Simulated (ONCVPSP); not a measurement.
# Run report: H, pseudopotential generation

System: hydrogen (H, Z = 1), core none, reference valence 1s1, valence charge 1.
Method: ONCV potential, PBEsol, scalar-relativistic, made with ONCVPSP 4.0.1.

### The input
```
# ATOM AND REFERENCE CONFIGURATION
# atsym  z   nc   nv     iexc    psfile
  H 1.00    0    1  -116133      upf
#
#   n    l    f
    1    0    1.00
#
# PSEUDOPOTENTIAL AND OPTIMIZATION
# lmax
    1
#
#   l,   rc,      ep,       ncon, nbas, qcut
    0    1.45    0.00    4    7   11.00
    1    1.30    0.24    4    8    7.40
#
# LOCAL POTENTIAL
# lloc, lpopt,  rc(5),   dvloc0
    4    5    1.10    0.00
#
# VANDERBILT-KLEINMAN-BYLANDER PROJECTORs
# l, nproj, debl
    0    2    2.40
    1    2    2.00
#
# MODEL CORE CHARGE
# icmod, fcfact, rcfact
    0    0.00    0.00
#
# LOG DERIVATIVE ANALYSIS
# epsh1, epsh2, depsh
   -2.00    5.00    0.02
#
# OUTPUT GRID
# rlmax, drl
    6.00    0.01
#
# TEST CONFIGURATIONS
# ncnf
    1
# nvcnf
#   n    l    f
    1
    1    0    0.50
#
```

Launched with:
```bash
oncvpsp.x < H.dat > H.out
```

### Output (extracts)
```
ONCVPSP  (Optimized Norm-Conservinng Vanderbilt PSeudopotential)
scalar-relativistic version 4.0.1

#   n    l    f        energy (Ha)
    1    0    1.00    -2.3269623E-01

Reference configufation results
  iterations    20
  all-electron total energy (Ha)   -4.49898245D-01

Begin loop to  construct optimized pseudo wave functions
and semi-local pseudopoentials for all angular momenta

   Wellstate for l =  0  n =  3
     eigenvalue =   2.1673
     asymptotic potential =   2.6673
     half-point radius =  3.2366

Calculating optimized projector #   1

 for l=   0

    Fraction of norm inside rc  0.501596
    Optimizing pswf for qcut=  11.01 a_B^-1,  ecut=  60.63 Ha
    Residual kinetic energy error=  1.55D-10 Ha

    Energy error per electron        Cutoff
         Ha          eV             Ha
         0.01000     0.27211        8.07
         0.00100     0.02721       16.49
         0.00010     0.00272       24.65
         0.00001     0.00027       32.00

Calculating optimized projector #   2

 for l=   0

    Fraction of norm inside rc  0.124901
    Optimizing pswf for qcut=  11.01 a_B^-1,  ecut=  60.63 Ha
    Residual kinetic energy error=  3.44D-10 Ha

    Energy error per electron        Cutoff
         Ha          eV             Ha
         0.01000     0.27211       11.01
         0.00100     0.02721       19.91
         0.00010     0.00272       29.28
         0.00001     0.00027       37.30

   Wellstate for l =  1  n =  2
     eigenvalue =   0.2400
     asymptotic potential =   0.7400
     half-point radius =  4.9402

   Wellstate for l =  1  n =  3
     eigenvalue =   2.2400
     asymptotic potential =   2.7400
     half-point radius =  2.7034

Calculating optimized projector #   1

 for l=   1

    Fraction of norm inside rc  0.038618
    Optimizing pswf for qcut=   7.42 a_B^-1,  ecut=  27.50 Ha
    Residual kinetic energy error=  8.59D-08 Ha

    Energy error per electron        Cutoff
         Ha          eV             Ha
         0.01000     0.27211        1.29
         0.00100     0.02721        3.37
         0.00010     0.00272        8.23
         0.00001     0.00027       14.96

Calculating optimized projector #   2

 for l=   1

    Fraction of norm inside rc  0.210390
    Optimizing pswf for qcut=   7.42 a_B^-1,  ecut=  27.50 Ha
    Residual kinetic energy error=  1.94D-06 Ha

    Energy error per electron        Cutoff
         Ha          eV             Ha
         0.01000     0.27211        5.76
         0.00100     0.02721       11.89
         0.00010     0.00272       18.54
         0.00001     0.00027       23.55

Construct Vanderbilt / Kleinmman-Bylander projectors

B matrix Hermiticity error, ll=   0
   1   2   -3.6496E-05

  Orthonormal projector coefficients -1.7463E+00 -3.2817E-01

B matrix Hermiticity error, ll=   1
   1   2    1.6413E-05

  Orthonormal projector coefficients -5.2727E-01 -1.0217E-01

Pseudoatom total energy   -0.449584

Diagnostic tests using Vanderbilt-Kleinman-Bylander pseudopotentials
  1 or more projectors used as specified by nproj input data

   l    rcore       rmatch      e in        delta e   norm test  slope test

   0   1.4531180   1.4972378  -0.2326962  -0.0000011   1.0000082   1.0000147
   0   1.4531180   1.4972378   2.1673038   0.0000154   1.0000436   1.0000436

   1   1.3047798   1.3443958   0.2400000  -0.0000017   1.0000284   1.0000284
   1   1.3047798   1.3443958   2.2400000   0.0000051   1.0000732   1.0000732

 Testing for bound ghosts
   n   l    E NL Schr. Eq   E Basis Diag.   E Cutoff

   1   0       -0.232697       -0.216812     88.58

 Testing for highly-localized positive-energy ghosts
       l    <radius>/rc     E Basis Diag.   E Cutoff

Test configuration 0

   n   l     f        eae           eps        diff
   1   0  1.0000   -0.23269623   -0.23269737   -1.14D-06

    Total energies and differences
      AE_ref= -4.49898245D-01  AE_tst= -4.49898245D-01  dif=  0.00D+00
      PS_ref= -4.49583975D-01  PS_tst= -4.49583975D-01  dif= -5.55D-17
      PSP excitation error=  5.55D-17

Test configuration 1

   n   l     f        eae           eps        diff
   1   0  0.5000   -0.45654404   -0.45628754    2.57D-04

    Total energies and differences
      AE_ref= -4.49898245D-01  AE_tst= -2.78739186D-01  dif=  1.71D-01
      PS_ref= -4.49583975D-01  PS_tst= -2.78474517D-01  dif=  1.71D-01
      PSP excitation error=  4.96D-05
```

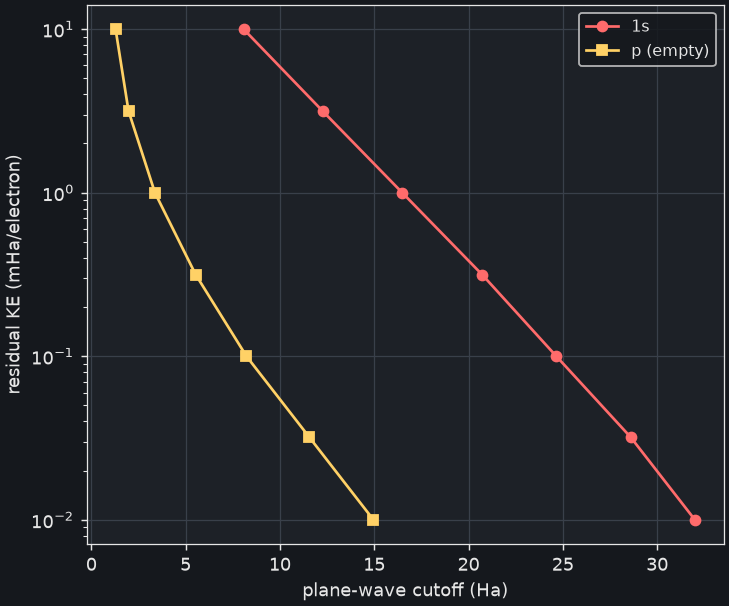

*Residual kinetic energy of the pseudo-waves (the first of each channel, and further valence shells) beyond the plane-wave cutoff, as the generator prints it.*

- Cutoffs for the occupied states: 16 Ha for 1 mHa and 25 Ha for 0.1 mHa per electron. The first is set by 1s.
- Cutoffs for 1 mHa per electron: 1s: 16 Ha; p (empty): 3.4 Ha.
- Hardest wave at 1 mHa per electron: 1s, with rc = 1.45 bohr and qcut = 11 1/bohr. The optimisation minimises, but can't always remove, the kinetic energy above qcut²/2 = 60.5 Ha, and a larger rc would as a rule soften the wave at some cost in transferability.

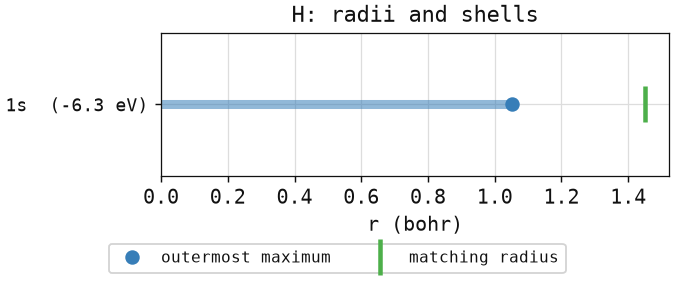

*Outer shells of the all-electron reference atom: each bar runs from the outermost node (or the nucleus) to the outermost maximum of u(r); the tick is the radius chosen for the pseudo-wave. Shells without a tick have no pseudo-wave of their own. Levels, nodes and maxima are from ld1.x, scalar-relativistic.*

- Radii against the shells: 1s: 1.45 bohr, outside the maximum.

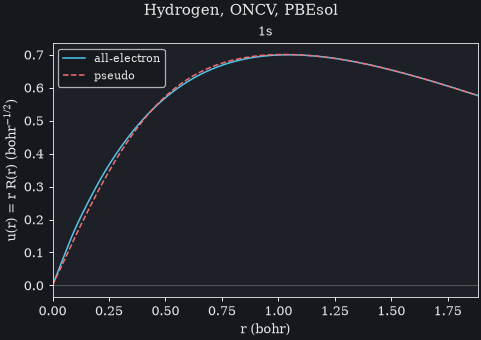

*Pseudo-waves (dashed) against the all-electron radial functions (solid). Reference configuration 1s1.*

- Matching radii: 1s at 1.45 bohr. The curves merge smoothly, so the plot gives these only roughly.
- Nodes of the pseudo-waves: 1s has no node.
- Cutoffs needed: 16 Ha (loose) and 25 Ha (tight), as the cutoffs at which the residual kinetic energy of the hardest occupied pseudo-wave falls to 1 and 0.1 mHa per electron.

### Key numbers

- outcome: generated
- cutoffs needed: 16 Ha and 25 Ha (the cutoffs at which the residual kinetic energy of the hardest occupied pseudo-wave falls to 1 and 0.1 mHa per electron)
- ghost test: no bound ghost flagged; no localised positive-energy state flagged
- range over which the phases arctan(r R′/R) at the test radius agree within 0.05 rad (a looser test near the poles than one of phase shifts): s: over the whole range computed; p: over the whole range computed; d: not judged, local potential alone; f: not judged, local potential alone
- hardware: 1 CPU thread, shared host
- wall time: 1.1 s
